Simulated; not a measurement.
# Run report: SiH4BrCl, molecular dynamics (part 1 of 3)

System: SiH4BrCl.
Method: RHF/def2-SVP.

It belongs to a series of runs on one base structure; here: dynamics from the highest image of the converged band. Figures and captions count atoms from 1; the log counts them from 0 in places.

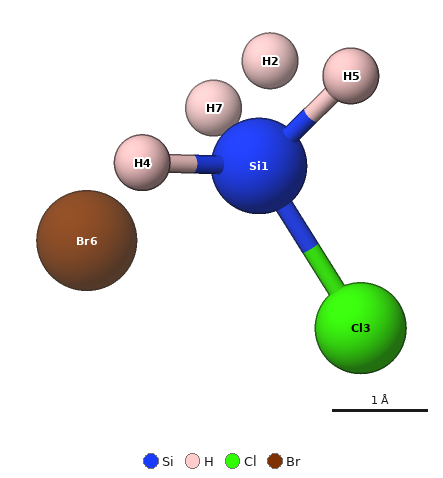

*The input geometry (ball-and-stick view, seen at a tilt; atoms are numbered from 1 in the order of the input).*

Bond lengths as drawn: Cl–Si 2.03 Å and H–Si 1.45 to 1.48 Å.

**The input**
```yaml
crystal:
  periodic: [false, false, false]
  atoms:
    - { symbol: Si, position_ang: [0.221701, 0.158893, -0.105259] }
    - { symbol: H, position_ang: [-0.157956, -0.100585, 1.557349] }
    - { symbol: Cl, position_ang: [2.122694, -0.337287, -0.616871] }
    - { symbol: H, position_ang: [-0.507573, 1.217084, -0.784495] }
    - { symbol: H, position_ang: [-0.526558, -1.105274, -0.23922] }
    - { symbol: Br, position_ang: [1.142449, 2.361355, 1.391907] }
    - { symbol: H, position_ang: [0.225141, 0.651115, 1.667487] }
basis:
  gaussian: { orbitals: def2-SVP }
hamiltonian:
  xc: hf
md:
  timestep: 0.5
  n_steps: 200
  ensemble: nve
  temperature: 100.0
  initial_velocities: maxwell_boltzmann
  seed: 5766
```

Hardware: 1 thread of Intel Xeon (Granite Rapids), 32 GiB of memory available, shared host.

Launch command:
```bash
dft run input.yaml --threads 1 --pin off --max-ram 2048MiB --backend cpu --events-out ev --progress --plain --runs-dir out
```

**Output**
```
Engine: dft, x86_64-unknown-linux-gnu
Functional definition: HF
  exchange = exact_x
  correlation = 0
894 factors; integrals over basis functions are off by at most 3.1e-4 eV
mean field evaluation 1: about -90410.1008 eV, gradient 2.2e1 eV
mean field evaluation 2: about -90410.1162 eV, gradient 2.2e1 eV
mean field evaluation 4: about -90411.8917 eV, gradient 2.1e0 eV
mean field evaluation 8: about -90411.9073 eV, gradient 1.0e-1 eV
mean field -90411.90742090 eV, -3322.5763143260 hartree, gradient 2.0e-5 eV, S^2 0.000000; 0 other end points of the search recorded, 0 dependent functions left out
the calculation of the forces begins
reference -90411.90742090 eV, -3322.5763143260 hartree; 35, 35 occupied and 53, 53 virtual orbitals, 894 factors
md step     0: t =     0.00 fs  T =   100.0 K  F+E_penalty+E_count = -90411.90742090 eV  E_kin = 0.064630 eV  conserved = -90411.84279090 eV  (35 SCF iters)
these checks for a lower state are left out or cut short: starts, cluster_reference, orbital_swaps, neighbouring_geometries, increment
894 factors; integrals over basis functions are off by at most 3.2e-4 eV
mean field evaluation 16: about -90411.9065 eV, gradient 4.6e-4 eV
mean field -90411.90647513 eV, -3322.5762795697 hartree, gradient 2.4e-5 eV, S^2 0.000000; 0 other end points of the search recorded, 0 dependent functions left out
the calculation of the forces begins
reference -90411.90647513 eV, -3322.5762795697 hartree; 35, 35 occupied and 53, 53 virtual orbitals, 894 factors
md step     1: t =     0.50 fs  T =    98.6 K  F+E_penalty+E_count = -90411.90647513 eV  E_kin = 0.063694 eV  conserved = -90411.84278082 eV  (27 SCF iters)
[... from here on the SCF iterations and repeated set-up lines of each step are left out, up to the last step ...]
md step     2: t =     1.00 fs  T =    94.2 K  F+E_penalty+E_count = -90411.90363500 eV  E_kin = 0.060886 eV  conserved = -90411.84274905 eV  (26 SCF iters)
md step     3: t =     1.50 fs  T =    87.7 K  F+E_penalty+E_count = -90411.89940362 eV  E_kin = 0.056702 eV  conserved = -90411.84270182 eV  (27 SCF iters)
md step     4: t =     2.00 fs  T =    80.3 K  F+E_penalty+E_count = -90411.89452441 eV  E_kin = 0.051875 eV  conserved = -90411.84264966 eV  (27 SCF iters)
md step     5: t =     2.50 fs  T =    73.1 K  F+E_penalty+E_count = -90411.88981742 eV  E_kin = 0.047213 eV  conserved = -90411.84260448 eV  (26 SCF iters)
md step     6: t =     3.00 fs  T =    67.2 K  F+E_penalty+E_count = -90411.88599125 eV  E_kin = 0.043414 eV  conserved = -90411.84257695 eV  (26 SCF iters)
md step     7: t =     3.50 fs  T =    63.3 K  F+E_penalty+E_count = -90411.88347788 eV  E_kin = 0.040905 eV  conserved = -90411.84257314 eV  (27 SCF iters)
md step     8: t =     4.00 fs  T =    61.5 K  F+E_penalty+E_count = -90411.88233847 eV  E_kin = 0.039746 eV  conserved = -90411.84259283 eV  (26 SCF iters)
md step     9: t =     4.50 fs  T =    61.3 K  F+E_penalty+E_count = -90411.88226702 eV  E_kin = 0.039637 eV  conserved = -90411.84262954 eV  (27 SCF iters)
md step    10: t =     5.00 fs  T =    61.9 K  F+E_penalty+E_count = -90411.88269083 eV  E_kin = 0.040018 eV  conserved = -90411.84267257 eV  (27 SCF iters)
md step    11: t =     5.50 fs  T =    62.2 K  F+E_penalty+E_count = -90411.88293698 eV  E_kin = 0.040227 eV  conserved = -90411.84271011 eV  (27 SCF iters)
md step    12: t =     6.00 fs  T =    61.4 K  F+E_penalty+E_count = -90411.88241709 eV  E_kin = 0.039685 eV  conserved = -90411.84273246 eV  (27 SCF iters)
md step    13: t =     6.50 fs  T =    58.9 K  F+E_penalty+E_count = -90411.88077968 eV  E_kin = 0.038046 eV  conserved = -90411.84273402 eV  (27 SCF iters)
md step    14: t =     7.00 fs  T =    54.6 K  F+E_penalty+E_count = -90411.87799470 eV  E_kin = 0.035279 eV  conserved = -90411.84271550 eV  (28 SCF iters)
md step    15: t =     7.50 fs  T =    49.0 K  F+E_penalty+E_count = -90411.87434938 eV  E_kin = 0.031667 eV  conserved = -90411.84268204 eV  (27 SCF iters)
md step    16: t =     8.00 fs  T =    42.9 K  F+E_penalty+E_count = -90411.87036653 eV  E_kin = 0.027724 eV  conserved = -90411.84264243 eV  (27 SCF iters)
md step    17: t =     8.50 fs  T =    37.2 K  F+E_penalty+E_count = -90411.86666791 eV  E_kin = 0.024062 eV  conserved = -90411.84260617 eV  (26 SCF iters)
md step    18: t =     9.00 fs  T =    32.9 K  F+E_penalty+E_count = -90411.86382403 eV  E_kin = 0.021243 eV  conserved = -90411.84258133 eV  (26 SCF iters)
md step    19: t =     9.50 fs  T =    30.4 K  F+E_penalty+E_count = -90411.86222873 eV  E_kin = 0.019657 eV  conserved = -90411.84257213 eV  (26 SCF iters)
md step    20: t =    10.00 fs  T =    30.1 K  F+E_penalty+E_count = -90411.86203005 eV  E_kin = 0.019451 eV  conserved = -90411.84257887 eV  (26 SCF iters)
md step    21: t =    10.50 fs  T =    31.8 K  F+E_penalty+E_count = -90411.86312502 eV  E_kin = 0.020527 eV  conserved = -90411.84259835 eV  (26 SCF iters)
md step    22: t =    11.00 fs  T =    34.9 K  F+E_penalty+E_count = -90411.86520898 eV  E_kin = 0.022584 eV  conserved = -90411.84262545 eV  (26 SCF iters)
md step    23: t =    11.50 fs  T =    39.0 K  F+E_penalty+E_count = -90411.86785701 eV  E_kin = 0.025203 eV  conserved = -90411.84265437 eV  (27 SCF iters)
md step    24: t =    12.00 fs  T =    43.2 K  F+E_penalty+E_count = -90411.87061538 eV  E_kin = 0.027936 eV  conserved = -90411.84267979 eV  (26 SCF iters)
md step    25: t =    12.50 fs  T =    47.0 K  F+E_penalty+E_count = -90411.87308674 eV  E_kin = 0.030389 eV  conserved = -90411.84269750 eV  (35 SCF iters)
md step    26: t =    13.00 fs  T =    50.0 K  F+E_penalty+E_count = -90411.87499967 eV  E_kin = 0.032295 eV  conserved = -90411.84270425 eV  (27 SCF iters)
md step    27: t =    13.50 fs  T =    51.9 K  F+E_penalty+E_count = -90411.87625840 eV  E_kin = 0.033560 eV  conserved = -90411.84269857 eV  (27 SCF iters)
md step    28: t =    14.00 fs  T =    53.0 K  F+E_penalty+E_count = -90411.87696483 eV  E_kin = 0.034284 eV  conserved = -90411.84268107 eV  (28 SCF iters)
md step    29: t =    14.50 fs  T =    53.8 K  F+E_penalty+E_count = -90411.87740659 eV  E_kin = 0.034752 eV  conserved = -90411.84265485 eV  (27 SCF iters)
md step    30: t =    15.00 fs  T =    54.7 K  F+E_penalty+E_count = -90411.87800729 eV  E_kin = 0.035382 eV  conserved = -90411.84262510 eV  (26 SCF iters)
md step    31: t =    15.50 fs  T =    56.7 K  F+E_penalty+E_count = -90411.87924541 eV  E_kin = 0.036648 eV  conserved = -90411.84259789 eV  (26 SCF iters)
md step    32: t =    16.00 fs  T =    60.3 K  F+E_penalty+E_count = -90411.88156085 eV  E_kin = 0.038983 eV  conserved = -90411.84257828 eV  (26 SCF iters)
md step    33: t =    16.50 fs  T =    66.1 K  F+E_penalty+E_count = -90411.88527667 eV  E_kin = 0.042708 eV  conserved = -90411.84256911 eV  (26 SCF iters)
md step    34: t =    17.00 fs  T =    74.2 K  F+E_penalty+E_count = -90411.89055654 eV  E_kin = 0.047986 eV  conserved = -90411.84257030 eV  (26 SCF iters)
md step    35: t =    17.50 fs  T =    84.8 K  F+E_penalty+E_count = -90411.89740160 eV  E_kin = 0.054821 eV  conserved = -90411.84258052 eV  (26 SCF iters)
md step    36: t =    18.00 fs  T =    97.6 K  F+E_penalty+E_count = -90411.90566617 eV  E_kin = 0.063067 eV  conserved = -90411.84259889 eV  (25 SCF iters)
md step    37: t =    18.50 fs  T =   112.1 K  F+E_penalty+E_count = -90411.91506791 eV  E_kin = 0.072443 eV  conserved = -90411.84262528 eV  (26 SCF iters)
md step    38: t =    19.00 fs  T =   127.7 K  F+E_penalty+E_count = -90411.92519066 eV  E_kin = 0.082532 eV  conserved = -90411.84265852 eV  (26 SCF iters)
md step    39: t =    19.50 fs  T =   143.6 K  F+E_penalty+E_count = -90411.93550914 eV  E_kin = 0.092816 eV  conserved = -90411.84269331 eV  (27 SCF iters)
md step    40: t =    20.00 fs  T =   159.0 K  F+E_penalty+E_count = -90411.94547660 eV  E_kin = 0.102757 eV  conserved = -90411.84272001 eV  (27 SCF iters)
md step    41: t =    20.50 fs  T =   173.2 K  F+E_penalty+E_count = -90411.95467946 eV  E_kin = 0.111952 eV  conserved = -90411.84272739 eV  (26 SCF iters)
md step    42: t =    21.00 fs  T =   186.1 K  F+E_penalty+E_count = -90411.96301063 eV  E_kin = 0.120302 eV  conserved = -90411.84270846 eV  (26 SCF iters)
md step    43: t =    21.50 fs  T =   198.2 K  F+E_penalty+E_count = -90411.97077831 eV  E_kin = 0.128114 eV  conserved = -90411.84266413 eV  (26 SCF iters)
md step    44: t =    22.00 fs  T =   210.6 K  F+E_penalty+E_count = -90411.97868957 eV  E_kin = 0.136085 eV  conserved = -90411.84260409 eV  (25 SCF iters)
md step    45: t =    22.50 fs  T =   224.6 K  F+E_penalty+E_count = -90411.98769771 eV  E_kin = 0.145154 eV  conserved = -90411.84254395 eV  (26 SCF iters)
md step    46: t =    23.00 fs  T =   241.8 K  F+E_penalty+E_count = -90411.99875805 eV  E_kin = 0.156258 eV  conserved = -90411.84250038 eV  (26 SCF iters)
md step    47: t =    23.50 fs  T =   263.2 K  F+E_penalty+E_count = -90412.01256590 eV  E_kin = 0.170080 eV  conserved = -90411.84248594 eV  (27 SCF iters)
md step    48: t =    24.00 fs  T =   289.1 K  F+E_penalty+E_count = -90412.02935966 eV  E_kin = 0.186855 eV  conserved = -90411.84250509 eV  (26 SCF iters)
md step    49: t =    24.50 fs  T =   319.2 K  F+E_penalty+E_count = -90412.04885935 eV  E_kin = 0.206309 eV  conserved = -90411.84255046 eV  (27 SCF iters)
md step    50: t =    25.00 fs  T =   352.4 K  F+E_penalty+E_count = -90412.07038972 eV  E_kin = 0.227786 eV  conserved = -90411.84260329 eV  (27 SCF iters)
md step    51: t =    25.50 fs  T =   387.7 K  F+E_penalty+E_count = -90412.09317734 eV  E_kin = 0.250538 eV  conserved = -90411.84263901 eV  (26 SCF iters)
md step    52: t =    26.00 fs  T =   424.1 K  F+E_penalty+E_count = -90412.11672410 eV  E_kin = 0.274084 eV  conserved = -90411.84263973 eV  (36 SCF iters)
md step    53: t =    26.50 fs  T =   461.8 K  F+E_penalty+E_count = -90412.14106660 eV  E_kin = 0.298460 eV  conserved = -90411.84260654 eV  (27 SCF iters)
md step    54: t =    27.00 fs  T =   501.6 K  F+E_penalty+E_count = -90412.16673662 eV  E_kin = 0.324172 eV  conserved = -90411.84256413 eV  (28 SCF iters)
md step    55: t =    27.50 fs  T =   544.4 K  F+E_penalty+E_count = -90412.19439426 eV  E_kin = 0.351853 eV  conserved = -90411.84254090 eV  (27 SCF iters)
md step    56: t =    28.00 fs  T =   590.8 K  F+E_penalty+E_count = -90412.22439573 eV  E_kin = 0.381849 eV  conserved = -90411.84254674 eV  (27 SCF iters)
md step    57: t =    28.50 fs  T =   640.7 K  F+E_penalty+E_count = -90412.25665011 eV  E_kin = 0.414087 eV  conserved = -90411.84256278 eV  (32 SCF iters)
md step    58: t =    29.00 fs  T =   693.7 K  F+E_penalty+E_count = -90412.29090757 eV  E_kin = 0.448350 eV  conserved = -90411.84255794 eV  (32 SCF iters)
md step    59: t =    29.50 fs  T =   750.0 K  F+E_penalty+E_count = -90412.32723340 eV  E_kin = 0.484717 eV  conserved = -90411.84251634 eV  (32 SCF iters)
md step    60: t =    30.00 fs  T =   810.5 K  F+E_penalty+E_count = -90412.36626025 eV  E_kin = 0.523809 eV  conserved = -90411.84245103 eV  (32 SCF iters)
md step    61: t =    30.50 fs  T =   876.7 K  F+E_penalty+E_count = -90412.40900297 eV  E_kin = 0.566608 eV  conserved = -90411.84239451 eV  (32 SCF iters)
md step    62: t =    31.00 fs  T =   950.0 K  F+E_penalty+E_count = -90412.45635538 eV  E_kin = 0.613974 eV  conserved = -90411.84238125 eV  (32 SCF iters)
md step    63: t =    31.50 fs  T =  1030.7 K  F+E_penalty+E_count = -90412.50857017 eV  E_kin = 0.666144 eV  conserved = -90411.84242582 eV  (32 SCF iters)
md step    64: t =    32.00 fs  T =  1117.9 K  F+E_penalty+E_count = -90412.56503507 eV  E_kin = 0.722521 eV  conserved = -90411.84251385 eV  (32 SCF iters)
md step    65: t =    32.50 fs  T =  1209.8 K  F+E_penalty+E_count = -90412.62449929 eV  E_kin = 0.781893 eV  conserved = -90411.84260662 eV  (32 SCF iters)
md step    66: t =    33.00 fs  T =  1304.4 K  F+E_penalty+E_count = -90412.68568335 eV  E_kin = 0.843026 eV  conserved = -90411.84265761 eV  (32 SCF iters)
md step    67: t =    33.50 fs  T =  1400.8 K  F+E_penalty+E_count = -90412.74797188 eV  E_kin = 0.905327 eV  conserved = -90411.84264460 eV  (33 SCF iters)
md step    68: t =    34.00 fs  T =  1499.5 K  F+E_penalty+E_count = -90412.81172473 eV  E_kin = 0.969134 eV  conserved = -90411.84259096 eV  (32 SCF iters)
md step    69: t =    34.50 fs  T =  1602.0 K  F+E_penalty+E_count = -90412.87790212 eV  E_kin = 1.035349 eV  conserved = -90411.84255289 eV  (33 SCF iters)
md step    70: t =    35.00 fs  T =  1709.2 K  F+E_penalty+E_count = -90412.94721063 eV  E_kin = 1.104637 eV  conserved = -90411.84257353 eV  (32 SCF iters)
md step    71: t =    35.50 fs  T =  1820.8 K  F+E_penalty+E_count = -90413.01945899 eV  E_kin = 1.176815 eV  conserved = -90411.84264445 eV  (32 SCF iters)
md step    72: t =    36.00 fs  T =  1935.6 K  F+E_penalty+E_count = -90413.09368533 eV  E_kin = 1.250970 eV  conserved = -90411.84271539 eV  (32 SCF iters)
md step    73: t =    36.50 fs  T =  2051.9 K  F+E_penalty+E_count = -90413.16890297 eV  E_kin = 1.326160 eV  conserved = -90411.84274252 eV  (32 SCF iters)
md step    74: t =    37.00 fs  T =  2169.3 K  F+E_penalty+E_count = -90413.24476398 eV  E_kin = 1.402040 eV  conserved = -90411.84272349 eV  (32 SCF iters)
md step    75: t =    37.50 fs  T =  2288.3 K  F+E_penalty+E_count = -90413.32161065 eV  E_kin = 1.478918 eV  conserved = -90411.84269293 eV  (35 SCF iters)
md step    76: t =    38.00 fs  T =  2409.5 K  F+E_penalty+E_count = -90413.39995567 eV  E_kin = 1.557262 eV  conserved = -90411.84269411 eV  (33 SCF iters)
md step    77: t =    38.50 fs  T =  2533.0 K  F+E_penalty+E_count = -90413.47981468 eV  E_kin = 1.637064 eV  conserved = -90411.84275086 eV  (32 SCF iters)
md step    78: t =    39.00 fs  T =  2657.4 K  F+E_penalty+E_count = -90413.56032820 eV  E_kin = 1.717473 eV  conserved = -90411.84285510 eV  (32 SCF iters)
md step    79: t =    39.50 fs  T =  2780.3 K  F+E_penalty+E_count = -90413.63988959 eV  E_kin = 1.796920 eV  conserved = -90411.84296917 eV  (33 SCF iters)
md step    80: t =    40.00 fs  T =  2899.1 K  F+E_penalty+E_count = -90413.71673276 eV  E_kin = 1.873688 eV  conserved = -90411.84304510 eV  (33 SCF iters)
md step    81: t =    40.50 fs  T =  3011.9 K  F+E_penalty+E_count = -90413.78967408 eV  E_kin = 1.946621 eV  conserved = -90411.84305294 eV  (32 SCF iters)
md step    82: t =    41.00 fs  T =  3118.6 K  F+E_penalty+E_count = -90413.85855820 eV  E_kin = 2.015553 eV  conserved = -90411.84300559 eV  (32 SCF iters)
md step    83: t =    41.50 fs  T =  3220.0 K  F+E_penalty+E_count = -90413.92405716 eV  E_kin = 2.081104 eV  conserved = -90411.84295296 eV  (32 SCF iters)
md step    84: t =    42.00 fs  T =  3317.3 K  F+E_penalty+E_count = -90413.98692201 eV  E_kin = 2.143979 eV  conserved = -90411.84294265 eV  (32 SCF iters)
md step    85: t =    42.50 fs  T =  3410.6 K  F+E_penalty+E_count = -90414.04727257 eV  E_kin = 2.204293 eV  conserved = -90411.84297967 eV  (32 SCF iters)
md step    86: t =    43.00 fs  T =  3499.1 K  F+E_penalty+E_count = -90414.10451806 eV  E_kin = 2.261491 eV  conserved = -90411.84302717 eV  (32 SCF iters)
md step    87: t =    43.50 fs  T =  3581.7 K  F+E_penalty+E_count = -90414.15791284 eV  E_kin = 2.314870 eV  conserved = -90411.84304302 eV  (32 SCF iters)
md step    88: t =    44.00 fs  T =  3658.0 K  F+E_penalty+E_count = -90414.20719140 eV  E_kin = 2.364174 eV  conserved = -90411.84301715 eV  (32 SCF iters)
md step    89: t =    44.50 fs  T =  3728.5 K  F+E_penalty+E_count = -90414.25273634 eV  E_kin = 2.409761 eV  conserved = -90411.84297496 eV  (31 SCF iters)
md step    90: t =    45.00 fs  T =  3794.3 K  F+E_penalty+E_count = -90414.29520835 eV  E_kin = 2.452255 eV  conserved = -90411.84295312 eV  (32 SCF iters)
md step    91: t =    45.50 fs  T =  3855.8 K  F+E_penalty+E_count = -90414.33497214 eV  E_kin = 2.491996 eV  conserved = -90411.84297651 eV  (32 SCF iters)
md step    92: t =    46.00 fs  T =  3912.5 K  F+E_penalty+E_count = -90414.37170804 eV  E_kin = 2.528666 eV  conserved = -90411.84304253 eV  (32 SCF iters)
md step    93: t =    46.50 fs  T =  3963.1 K  F+E_penalty+E_count = -90414.40445012 eV  E_kin = 2.561329 eV  conserved = -90411.84312076 eV  (31 SCF iters)
md step    94: t =    47.00 fs  T =  4005.7 K  F+E_penalty+E_count = -90414.43205550 eV  E_kin = 2.588888 eV  conserved = -90411.84316759 eV  (31 SCF iters)
md step    95: t =    47.50 fs  T =  4039.5 K  F+E_penalty+E_count = -90414.45388262 eV  E_kin = 2.610733 eV  conserved = -90411.84314948 eV  (32 SCF iters)
md step    96: t =    48.00 fs  T =  4065.0 K  F+E_penalty+E_count = -90414.47029608 eV  E_kin = 2.627228 eV  conserved = -90411.84306842 eV  (31 SCF iters)
md step    97: t =    48.50 fs  T =  4084.3 K  F+E_penalty+E_count = -90414.48261984 eV  E_kin = 2.639652 eV  conserved = -90411.84296765 eV  (34 SCF iters)
md step    98: t =    49.00 fs  T =  4099.6 K  F+E_penalty+E_count = -90414.49247306 eV  E_kin = 2.649570 eV  conserved = -90411.84290319 eV  (31 SCF iters)
md step    99: t =    49.50 fs  T =  4112.7 K  F+E_penalty+E_count = -90414.50092258 eV  E_kin = 2.658023 eV  conserved = -90411.84290005 eV  (31 SCF iters)
md step   100: t =    50.00 fs  T =  4123.7 K  F+E_penalty+E_count = -90414.50810413 eV  E_kin = 2.665170 eV  conserved = -90411.84293404 eV  (32 SCF iters)
md step   101: t =    50.50 fs  T =  4132.2 K  F+E_penalty+E_count = -90414.51358745 eV  E_kin = 2.670624 eV  conserved = -90411.84296358 eV  (32 SCF iters)
md step   102: t =    51.00 fs  T =  4137.6 K  F+E_penalty+E_count = -90414.51706805 eV  E_kin = 2.674121 eV  conserved = -90411.84294683 eV  (33 SCF iters)
md step   103: t =    51.50 fs  T =  4140.4 K  F+E_penalty+E_count = -90414.51885306 eV  E_kin = 2.675954 eV  conserved = -90411.84289934 eV  (28 SCF iters)
md step   104: t =    52.00 fs  T =  4141.8 K  F+E_penalty+E_count = -90414.51971262 eV  E_kin = 2.676857 eV  conserved = -90411.84285520 eV  (28 SCF iters)
md step   105: t =    52.50 fs  T =  4142.8 K  F+E_penalty+E_count = -90414.52036929 eV  E_kin = 2.677521 eV  conserved = -90411.84284830 eV  (26 SCF iters)
md step   106: t =    53.00 fs  T =  4143.7 K  F+E_penalty+E_count = -90414.52097913 eV  E_kin = 2.678089 eV  conserved = -90411.84288978 eV  (27 SCF iters)
md step   107: t =    53.50 fs  T =  4143.6 K  F+E_penalty+E_count = -90414.52094802 eV  E_kin = 2.677984 eV  conserved = -90411.84296368 eV  (33 SCF iters)
```

Cost: the run behind this (7 atoms in its input) needed 3.8 min of wall time on one thread of Intel Xeon 6975P-C (Granite Rapids). The machine was shared with other jobs. The program was a development build.
